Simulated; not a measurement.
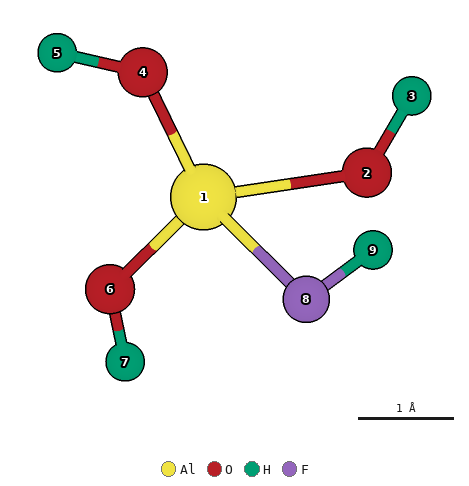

The starting structure (ball-and-stick view, seen at a tilt; atoms are numbered from 1 in the order of the input). Sticks mark near contacts.

AlH₄O₃F: molecular dynamics (part 1 of 4)

- system: AlH₄O₃F
- method: RHF/def2-SVP

It belongs to a series of runs on one base structure; here: dynamics from the highest image of the converged band. Figures and captions count atoms from 1; the log counts them from 0 in places.

Output
```
Engine: dft, aarch64-unknown-linux-gnu
Functional definition: HF
  exchange = exact_x
  correlation = 0
939 factors; integrals over basis functions are off by at most 3.2e-4 eV
mean field evaluation 1: about -15454.0004 eV, gradient 5.6e1 eV
mean field evaluation 2: about -15454.0446 eV, gradient 5.6e1 eV
mean field evaluation 4: about -15459.4164 eV, gradient 2.6e0 eV
mean field evaluation 8: about -15459.4497 eV, gradient 1.4e-4 eV
mean field -15459.44965670 eV, -568.1242960924 hartree, gradient 2.3e-5 eV, S^2 0.000000; 0 other end points of the search recorded, 0 dependent functions left out
the calculation of the forces begins
reference -15459.44965670 eV, -568.1242960924 hartree; 25, 25 occupied and 69, 69 virtual orbitals, 939 factors
md step     0: t =     0.00 fs  T =   100.0 K  F+E_penalty+E_count = -15459.44965670 eV  E_kin = 0.090482 eV  conserved = -15459.35917470 eV  (34 SCF iters)
these checks for a lower state are left out or cut short: starts, cluster_reference, orbital_swaps, neighbouring_geometries, increment
939 factors; integrals over basis functions are off by at most 3.2e-4 eV
mean field evaluation 16: about -15459.4460 eV, gradient 4.2e-3 eV
mean field -15459.44597810 eV, -568.1241609065 hartree, gradient 4.6e-5 eV, S^2 0.000000; 0 other end points of the search recorded, 0 dependent functions left out
the calculation of the forces begins
reference -15459.44597810 eV, -568.1241609065 hartree; 25, 25 occupied and 69, 69 virtual orbitals, 939 factors
md step     1: t =     0.50 fs  T =    96.1 K  F+E_penalty+E_count = -15459.44597810 eV  E_kin = 0.086947 eV  conserved = -15459.35903080 eV  (33 SCF iters)
[... from here on the SCF iterations and repeated set-up lines of each step are left out, up to the last step ...]
md step     2: t =     1.00 fs  T =    86.5 K  F+E_penalty+E_count = -15459.43702233 eV  E_kin = 0.078303 eV  conserved = -15459.35871965 eV  (33 SCF iters)
md step     3: t =     1.50 fs  T =    76.4 K  F+E_penalty+E_count = -15459.42755686 eV  E_kin = 0.069132 eV  conserved = -15459.35842480 eV  (33 SCF iters)
md step     4: t =     2.00 fs  T =    70.5 K  F+E_penalty+E_count = -15459.42213871 eV  E_kin = 0.063835 eV  conserved = -15459.35830410 eV  (33 SCF iters)
md step     5: t =     2.50 fs  T =    71.0 K  F+E_penalty+E_count = -15459.42264116 eV  E_kin = 0.064225 eV  conserved = -15459.35841662 eV  (33 SCF iters)
md step     6: t =     3.00 fs  T =    75.8 K  F+E_penalty+E_count = -15459.42731939 eV  E_kin = 0.068620 eV  conserved = -15459.35869965 eV  (33 SCF iters)
md step     7: t =     3.50 fs  T =    80.5 K  F+E_penalty+E_count = -15459.43179872 eV  E_kin = 0.072802 eV  conserved = -15459.35899622 eV  (33 SCF iters)
md step     8: t =     4.00 fs  T =    80.0 K  F+E_penalty+E_count = -15459.43153838 eV  E_kin = 0.072412 eV  conserved = -15459.35912662 eV  (33 SCF iters)
md step     9: t =     4.50 fs  T =    72.5 K  F+E_penalty+E_count = -15459.42461002 eV  E_kin = 0.065621 eV  conserved = -15459.35898854 eV  (33 SCF iters)
md step    10: t =     5.00 fs  T =    60.3 K  F+E_penalty+E_count = -15459.41321520 eV  E_kin = 0.054572 eV  conserved = -15459.35864301 eV  (33 SCF iters)
md step    11: t =     5.50 fs  T =    49.0 K  F+E_penalty+E_count = -15459.40267460 eV  E_kin = 0.044365 eV  conserved = -15459.35830911 eV  (32 SCF iters)
md step    12: t =     6.00 fs  T =    44.0 K  F+E_penalty+E_count = -15459.39807153 eV  E_kin = 0.039849 eV  conserved = -15459.35822222 eV  (32 SCF iters)
md step    13: t =     6.50 fs  T =    46.7 K  F+E_penalty+E_count = -15459.40072210 eV  E_kin = 0.042277 eV  conserved = -15459.35844542 eV  (32 SCF iters)
md step    14: t =     7.00 fs  T =    53.5 K  F+E_penalty+E_count = -15459.40724076 eV  E_kin = 0.048427 eV  conserved = -15459.35881369 eV  (33 SCF iters)
md step    15: t =     7.50 fs  T =    58.5 K  F+E_penalty+E_count = -15459.41200495 eV  E_kin = 0.052934 eV  conserved = -15459.35907130 eV  (33 SCF iters)
md step    16: t =     8.00 fs  T =    57.4 K  F+E_penalty+E_count = -15459.41101933 eV  E_kin = 0.051957 eV  conserved = -15459.35906280 eV  (33 SCF iters)
md step    17: t =     8.50 fs  T =    50.3 K  F+E_penalty+E_count = -15459.40433509 eV  E_kin = 0.045519 eV  conserved = -15459.35881587 eV  (33 SCF iters)
md step    18: t =     9.00 fs  T =    41.1 K  F+E_penalty+E_count = -15459.39569779 eV  E_kin = 0.037206 eV  conserved = -15459.35849160 eV  (33 SCF iters)
md step    19: t =     9.50 fs  T =    35.2 K  F+E_penalty+E_count = -15459.39009695 eV  E_kin = 0.031821 eV  conserved = -15459.35827618 eV  (32 SCF iters)
md step    20: t =    10.00 fs  T =    36.0 K  F+E_penalty+E_count = -15459.39086823 eV  E_kin = 0.032583 eV  conserved = -15459.35828533 eV  (54 SCF iters)
md step    21: t =    10.50 fs  T =    43.5 K  F+E_penalty+E_count = -15459.39787074 eV  E_kin = 0.039356 eV  conserved = -15459.35851458 eV  (33 SCF iters)
md step    22: t =    11.00 fs  T =    53.8 K  F+E_penalty+E_count = -15459.40755457 eV  E_kin = 0.048712 eV  conserved = -15459.35884304 eV  (33 SCF iters)
md step    23: t =    11.50 fs  T =    61.6 K  F+E_penalty+E_count = -15459.41486316 eV  E_kin = 0.055776 eV  conserved = -15459.35908672 eV  (33 SCF iters)
md step    24: t =    12.00 fs  T =    63.0 K  F+E_penalty+E_count = -15459.41610201 eV  E_kin = 0.057011 eV  conserved = -15459.35909073 eV  (33 SCF iters)
md step    25: t =    12.50 fs  T =    58.0 K  F+E_penalty+E_count = -15459.41129701 eV  E_kin = 0.052465 eV  conserved = -15459.35883211 eV  (33 SCF iters)
md step    26: t =    13.00 fs  T =    50.8 K  F+E_penalty+E_count = -15459.40446920 eV  E_kin = 0.046001 eV  conserved = -15459.35846781 eV  (33 SCF iters)
md step    27: t =    13.50 fs  T =    47.4 K  F+E_penalty+E_count = -15459.40118570 eV  E_kin = 0.042933 eV  conserved = -15459.35825267 eV  (33 SCF iters)
md step    28: t =    14.00 fs  T =    51.2 K  F+E_penalty+E_count = -15459.40470710 eV  E_kin = 0.046358 eV  conserved = -15459.35834876 eV  (33 SCF iters)
md step    29: t =    14.50 fs  T =    60.7 K  F+E_penalty+E_count = -15459.41357192 eV  E_kin = 0.054884 eV  conserved = -15459.35868777 eV  (33 SCF iters)
md step    30: t =    15.00 fs  T =    70.3 K  F+E_penalty+E_count = -15459.42261624 eV  E_kin = 0.063588 eV  conserved = -15459.35902850 eV  (33 SCF iters)
md step    31: t =    15.50 fs  T =    74.5 K  F+E_penalty+E_count = -15459.42659424 eV  E_kin = 0.067445 eV  conserved = -15459.35914962 eV  (33 SCF iters)
md step    32: t =    16.00 fs  T =    71.4 K  F+E_penalty+E_count = -15459.42356621 eV  E_kin = 0.064571 eV  conserved = -15459.35899514 eV  (33 SCF iters)
md step    33: t =    16.50 fs  T =    63.2 K  F+E_penalty+E_count = -15459.41582826 eV  E_kin = 0.057150 eV  conserved = -15459.35867859 eV  (33 SCF iters)
md step    34: t =    17.00 fs  T =    55.1 K  F+E_penalty+E_count = -15459.40822317 eV  E_kin = 0.049833 eV  conserved = -15459.35838971 eV  (33 SCF iters)
md step    35: t =    17.50 fs  T =    51.9 K  F+E_penalty+E_count = -15459.40521259 eV  E_kin = 0.046927 eV  conserved = -15459.35828582 eV  (33 SCF iters)
md step    36: t =    18.00 fs  T =    55.3 K  F+E_penalty+E_count = -15459.40841074 eV  E_kin = 0.049992 eV  conserved = -15459.35841890 eV  (33 SCF iters)
md step    37: t =    18.50 fs  T =    63.0 K  F+E_penalty+E_count = -15459.41576071 eV  E_kin = 0.057045 eV  conserved = -15459.35871550 eV  (33 SCF iters)
md step    38: t =    19.00 fs  T =    70.4 K  F+E_penalty+E_count = -15459.42268935 eV  E_kin = 0.063680 eV  conserved = -15459.35900985 eV  (33 SCF iters)
md step    39: t =    19.50 fs  T =    72.5 K  F+E_penalty+E_count = -15459.42470591 eV  E_kin = 0.065584 eV  conserved = -15459.35912145 eV  (33 SCF iters)
md step    40: t =    20.00 fs  T =    67.7 K  F+E_penalty+E_count = -15459.42018381 eV  E_kin = 0.061224 eV  conserved = -15459.35895972 eV  (33 SCF iters)
md step    41: t =    20.50 fs  T =    58.7 K  F+E_penalty+E_count = -15459.41169150 eV  E_kin = 0.053086 eV  conserved = -15459.35860536 eV  (33 SCF iters)
md step    42: t =    21.00 fs  T =    51.3 K  F+E_penalty+E_count = -15459.40468477 eV  E_kin = 0.046395 eV  conserved = -15459.35828929 eV  (33 SCF iters)
md step    43: t =    21.50 fs  T =    50.6 K  F+E_penalty+E_count = -15459.40397926 eV  E_kin = 0.045743 eV  conserved = -15459.35823655 eV  (33 SCF iters)
md step    44: t =    22.00 fs  T =    57.4 K  F+E_penalty+E_count = -15459.41037700 eV  E_kin = 0.051893 eV  conserved = -15459.35848391 eV  (33 SCF iters)
md step    45: t =    22.50 fs  T =    67.7 K  F+E_penalty+E_count = -15459.42011855 eV  E_kin = 0.061270 eV  conserved = -15459.35884845 eV  (33 SCF iters)
md step    46: t =    23.00 fs  T =    75.8 K  F+E_penalty+E_count = -15459.42762049 eV  E_kin = 0.068541 eV  conserved = -15459.35907910 eV  (33 SCF iters)
md step    47: t =    23.50 fs  T =    77.6 K  F+E_penalty+E_count = -15459.42928044 eV  E_kin = 0.070240 eV  conserved = -15459.35904038 eV  (33 SCF iters)
md step    48: t =    24.00 fs  T =    73.9 K  F+E_penalty+E_count = -15459.42560194 eV  E_kin = 0.066823 eV  conserved = -15459.35877852 eV  (33 SCF iters)
md step    49: t =    24.50 fs  T =    68.6 K  F+E_penalty+E_count = -15459.42055676 eV  E_kin = 0.062095 eV  conserved = -15459.35846183 eV  (33 SCF iters)
md step    50: t =    25.00 fs  T =    67.1 K  F+E_penalty+E_count = -15459.41901647 eV  E_kin = 0.060745 eV  conserved = -15459.35827158 eV  (33 SCF iters)
md step    51: t =    25.50 fs  T =    72.5 K  F+E_penalty+E_count = -15459.42392596 eV  E_kin = 0.065615 eV  conserved = -15459.35831080 eV  (33 SCF iters)
md step    52: t =    26.00 fs  T =    84.1 K  F+E_penalty+E_count = -15459.43468056 eV  E_kin = 0.076121 eV  conserved = -15459.35855986 eV  (33 SCF iters)
md step    53: t =    26.50 fs  T =    97.9 K  F+E_penalty+E_count = -15459.44743211 eV  E_kin = 0.088546 eV  conserved = -15459.35888643 eV  (54 SCF iters)
md step    54: t =    27.00 fs  T =   108.4 K  F+E_penalty+E_count = -15459.45716711 eV  E_kin = 0.098062 eV  conserved = -15459.35910524 eV  (33 SCF iters)
md step    55: t =    27.50 fs  T =   112.2 K  F+E_penalty+E_count = -15459.46058627 eV  E_kin = 0.101512 eV  conserved = -15459.35907473 eV  (33 SCF iters)
md step    56: t =    28.00 fs  T =   109.9 K  F+E_penalty+E_count = -15459.45824692 eV  E_kin = 0.099451 eV  conserved = -15459.35879640 eV  (33 SCF iters)
md step    57: t =    28.50 fs  T =   106.1 K  F+E_penalty+E_count = -15459.45446606 eV  E_kin = 0.096020 eV  conserved = -15459.35844559 eV  (32 SCF iters)
md step    58: t =    29.00 fs  T =   106.5 K  F+E_penalty+E_count = -15459.45460356 eV  E_kin = 0.096333 eV  conserved = -15459.35827007 eV  (33 SCF iters)
md step    59: t =    29.50 fs  T =   113.7 K  F+E_penalty+E_count = -15459.46132323 eV  E_kin = 0.102922 eV  conserved = -15459.35840082 eV  (32 SCF iters)
md step    60: t =    30.00 fs  T =   125.9 K  F+E_penalty+E_count = -15459.47263687 eV  E_kin = 0.113895 eV  conserved = -15459.35874207 eV  (33 SCF iters)
md step    61: t =    30.50 fs  T =   137.4 K  F+E_penalty+E_count = -15459.48333197 eV  E_kin = 0.124279 eV  conserved = -15459.35905274 eV  (33 SCF iters)
md step    62: t =    31.00 fs  T =   143.1 K  F+E_penalty+E_count = -15459.48860113 eV  E_kin = 0.129467 eV  conserved = -15459.35913453 eV  (33 SCF iters)
md step    63: t =    31.50 fs  T =   141.6 K  F+E_penalty+E_count = -15459.48709292 eV  E_kin = 0.128137 eV  conserved = -15459.35895591 eV  (32 SCF iters)
md step    64: t =    32.00 fs  T =   135.7 K  F+E_penalty+E_count = -15459.48146958 eV  E_kin = 0.122829 eV  conserved = -15459.35864092 eV  (32 SCF iters)
md step    65: t =    32.50 fs  T =   130.6 K  F+E_penalty+E_count = -15459.47654682 eV  E_kin = 0.118172 eV  conserved = -15459.35837481 eV  (32 SCF iters)
md step    66: t =    33.00 fs  T =   130.6 K  F+E_penalty+E_count = -15459.47642830 eV  E_kin = 0.118127 eV  conserved = -15459.35830172 eV  (32 SCF iters)
md step    67: t =    33.50 fs  T =   136.8 K  F+E_penalty+E_count = -15459.48224485 eV  E_kin = 0.123786 eV  conserved = -15459.35845857 eV  (33 SCF iters)
md step    68: t =    34.00 fs  T =   146.8 K  F+E_penalty+E_count = -15459.49156842 eV  E_kin = 0.132808 eV  conserved = -15459.35876068 eV  (33 SCF iters)
md step    69: t =    34.50 fs  T =   155.5 K  F+E_penalty+E_count = -15459.49974209 eV  E_kin = 0.140703 eV  conserved = -15459.35903945 eV  (33 SCF iters)
md step    70: t =    35.00 fs  T =   158.5 K  F+E_penalty+E_count = -15459.50251592 eV  E_kin = 0.143392 eV  conserved = -15459.35912356 eV  (33 SCF iters)
md step    71: t =    35.50 fs  T =   154.4 K  F+E_penalty+E_count = -15459.49868095 eV  E_kin = 0.139740 eV  conserved = -15459.35894141 eV  (32 SCF iters)
md step    72: t =    36.00 fs  T =   146.5 K  F+E_penalty+E_count = -15459.49110685 eV  E_kin = 0.132515 eV  conserved = -15459.35859162 eV  (33 SCF iters)
md step    73: t =    36.50 fs  T =   140.2 K  F+E_penalty+E_count = -15459.48517105 eV  E_kin = 0.126865 eV  conserved = -15459.35830595 eV  (32 SCF iters)
md step    74: t =    37.00 fs  T =   140.3 K  F+E_penalty+E_count = -15459.48522885 eV  E_kin = 0.126940 eV  conserved = -15459.35828859 eV  (33 SCF iters)
md step    75: t =    37.50 fs  T =   147.0 K  F+E_penalty+E_count = -15459.49154643 eV  E_kin = 0.132994 eV  conserved = -15459.35855229 eV  (33 SCF iters)
md step    76: t =    38.00 fs  T =   156.1 K  F+E_penalty+E_count = -15459.50011075 eV  E_kin = 0.141204 eV  conserved = -15459.35890721 eV  (32 SCF iters)
md step    77: t =    38.50 fs  T =   161.8 K  F+E_penalty+E_count = -15459.50547219 eV  E_kin = 0.146357 eV  conserved = -15459.35911546 eV  (32 SCF iters)
md step    78: t =    39.00 fs  T =   160.6 K  F+E_penalty+E_count = -15459.50436122 eV  E_kin = 0.145302 eV  conserved = -15459.35905917 eV  (33 SCF iters)
md step    79: t =    39.50 fs  T =   153.4 K  F+E_penalty+E_count = -15459.49754926 eV  E_kin = 0.138756 eV  conserved = -15459.35879312 eV  (33 SCF iters)
md step    80: t =    40.00 fs  T =   144.3 K  F+E_penalty+E_count = -15459.48907555 eV  E_kin = 0.130593 eV  conserved = -15459.35848280 eV  (33 SCF iters)
md step    81: t =    40.50 fs  T =   138.6 K  F+E_penalty+E_count = -15459.48371384 eV  E_kin = 0.125412 eV  conserved = -15459.35830143 eV  (33 SCF iters)
md step    82: t =    41.00 fs  T =   139.2 K  F+E_penalty+E_count = -15459.48427022 eV  E_kin = 0.125926 eV  conserved = -15459.35834451 eV  (33 SCF iters)
md step    83: t =    41.50 fs  T =   145.3 K  F+E_penalty+E_count = -15459.49007896 eV  E_kin = 0.131490 eV  conserved = -15459.35858882 eV  (32 SCF iters)
md step    84: t =    42.00 fs  T =   153.0 K  F+E_penalty+E_count = -15459.49736629 eV  E_kin = 0.138463 eV  conserved = -15459.35890330 eV  (32 SCF iters)
md step    85: t =    42.50 fs  T =   157.2 K  F+E_penalty+E_count = -15459.50131120 eV  E_kin = 0.142204 eV  conserved = -15459.35910733 eV  (33 SCF iters)
md step    86: t =    43.00 fs  T =   154.5 K  F+E_penalty+E_count = -15459.49885003 eV  E_kin = 0.139785 eV  conserved = -15459.35906520 eV  (33 SCF iters)
md step    87: t =    43.50 fs  T =   145.8 K  F+E_penalty+E_count = -15459.49072832 eV  E_kin = 0.131947 eV  conserved = -15459.35878131 eV  (55 SCF iters)
md step    88: t =    44.00 fs  T =   135.9 K  F+E_penalty+E_count = -15459.48136161 eV  E_kin = 0.122934 eV  conserved = -15459.35842803 eV  (33 SCF iters)
md step    89: t =    44.50 fs  T =   130.3 K  F+E_penalty+E_count = -15459.47616267 eV  E_kin = 0.117915 eV  conserved = -15459.35824736 eV  (33 SCF iters)
md step    90: t =    45.00 fs  T =   132.1 K  F+E_penalty+E_count = -15459.47788409 eV  E_kin = 0.119515 eV  conserved = -15459.35836877 eV  (32 SCF iters)
md step    91: t =    45.50 fs  T =   139.2 K  F+E_penalty+E_count = -15459.48467895 eV  E_kin = 0.125977 eV  conserved = -15459.35870243 eV  (33 SCF iters)
md step    92: t =    46.00 fs  T =   146.4 K  F+E_penalty+E_count = -15459.49144198 eV  E_kin = 0.132428 eV  conserved = -15459.35901424 eV  (33 SCF iters)
md step    93: t =    46.50 fs  T =   148.4 K  F+E_penalty+E_count = -15459.49333684 eV  E_kin = 0.134230 eV  conserved = -15459.35910661 eV  (32 SCF iters)
md step    94: t =    47.00 fs  T =   143.6 K  F+E_penalty+E_count = -15459.48883811 eV  E_kin = 0.129897 eV  conserved = -15459.35894140 eV  (33 SCF iters)
md step    95: t =    47.50 fs  T =   134.6 K  F+E_penalty+E_count = -15459.48039208 eV  E_kin = 0.121759 eV  conserved = -15459.35863334 eV  (33 SCF iters)
md step    96: t =    48.00 fs  T =   126.4 K  F+E_penalty+E_count = -15459.47269955 eV  E_kin = 0.114337 eV  conserved = -15459.35836235 eV  (33 SCF iters)
md step    97: t =    48.50 fs  T =   123.4 K  F+E_penalty+E_count = -15459.46993528 eV  E_kin = 0.111661 eV  conserved = -15459.35827437 eV  (33 SCF iters)
md step    98: t =    49.00 fs  T =   127.1 K  F+E_penalty+E_count = -15459.47345880 eV  E_kin = 0.115044 eV  conserved = -15459.35841509 eV  (33 SCF iters)
md step    99: t =    49.50 fs  T =   135.3 K  F+E_penalty+E_count = -15459.48109322 eV  E_kin = 0.122382 eV  conserved = -15459.35871121 eV  (33 SCF iters)
md step   100: t =    50.00 fs  T =   142.9 K  F+E_penalty+E_count = -15459.48827972 eV  E_kin = 0.129278 eV  conserved = -15459.35900183 eV  (33 SCF iters)
md step   101: t =    50.50 fs  T =   145.3 K  F+E_penalty+E_count = -15459.49059589 eV  E_kin = 0.131482 eV  conserved = -15459.35911360 eV  (33 SCF iters)
md step   102: t =    51.00 fs  T =   140.9 K  F+E_penalty+E_count = -15459.48642454 eV  E_kin = 0.127464 eV  conserved = -15459.35896084 eV  (33 SCF iters)
md step   103: t =    51.50 fs  T =   132.2 K  F+E_penalty+E_count = -15459.47820972 eV  E_kin = 0.119588 eV  conserved = -15459.35862196 eV  (32 SCF iters)
md step   104: t =    52.00 fs  T =   124.7 K  F+E_penalty+E_count = -15459.47118282 eV  E_kin = 0.112864 eV  conserved = -15459.35831870 eV  (32 SCF iters)
md step   105: t =    52.50 fs  T =   123.5 K  F+E_penalty+E_count = -15459.46997143 eV  E_kin = 0.111704 eV  conserved = -15459.35826789 eV  (32 SCF iters)
md step   106: t =    53.00 fs  T =   129.1 K  F+E_penalty+E_count = -15459.47534354 eV  E_kin = 0.116835 eV  conserved = -15459.35850863 eV  (33 SCF iters)
md step   107: t =    53.50 fs  T =   137.9 K  F+E_penalty+E_count = -15459.48362491 eV  E_kin = 0.124756 eV  conserved = -15459.35886918 eV  (33 SCF iters)
md step   108: t =    54.00 fs  T =   143.9 K  F+E_penalty+E_count = -15459.48927091 eV  E_kin = 0.130163 eV  conserved = -15459.35910756 eV  (33 SCF iters)
md step   109: t =    54.50 fs  T =   143.1 K  F+E_penalty+E_count = -15459.48853880 eV  E_kin = 0.129452 eV  conserved = -15459.35908639 eV  (33 SCF iters)
md step   110: t =    55.00 fs  T =   135.7 K  F+E_penalty+E_count = -15459.48164375 eV  E_kin = 0.122803 eV  conserved = -15459.35884065 eV  (33 SCF iters)
md step   111: t =    55.50 fs  T =   125.7 K  F+E_penalty+E_count = -15459.47229464 eV  E_kin = 0.113768 eV  conserved = -15459.35852643 eV  (32 SCF iters)
md step   112: t =    56.00 fs  T =   118.2 K  F+E_penalty+E_count = -15459.46531385 eV  E_kin = 0.106994 eV  conserved = -15459.35832034 eV  (33 SCF iters)
md step   113: t =    56.50 fs  T =   116.7 K  F+E_penalty+E_count = -15459.46388449 eV  E_kin = 0.105553 eV  conserved = -15459.35833145 eV  (33 SCF iters)
```

Run time: the run behind this (9 atoms in its input) needed 5.6 min of wall time on one thread of Arm Neoverse V1, with a peak memory of 0.16 GiB. Launch command: `dft run input.yaml --threads 1 --pin off --max-ram 2048MiB --backend cpu --events-out ev --progress --plain --runs-dir out`. The host was shared, and the program was a development build.
